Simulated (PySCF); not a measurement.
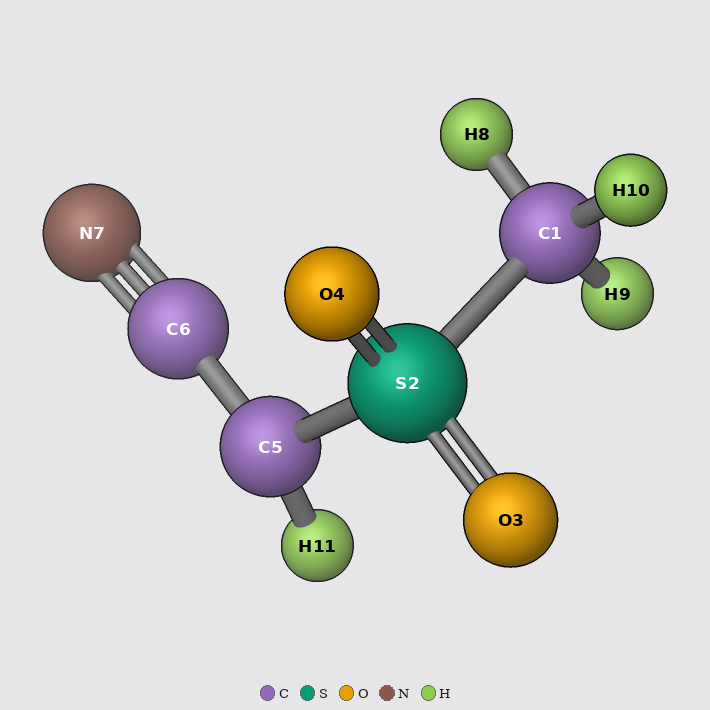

Charge −1, singlet. The geometry was computed by an optimisation with GFN2-xTB. No frequency run is at hand to confirm it as a minimum. Properties computed with B3LYP/pcJ-1 indirect spin-spin coupling, non-relativistic, gas phase (PySCF 2.14.0). Isotopes: 13C, 1H, 15N, 17O, 33S.

Give the spin–spin coupling constants of these pairs, with the number of bonds between them: C6/N7, C5/N7, N7/H11.

```
   pair  bonds apart  J (Hz)
 C6, N7            1   −22.0
 C5, N7            2     2.7
N7, H11            3    −1.3
```

Cost: the B3LYP/pcJ-1 indirect spin-spin coupling run behind this (11 atoms in its input) took 29 s on one thread (processor not recorded).
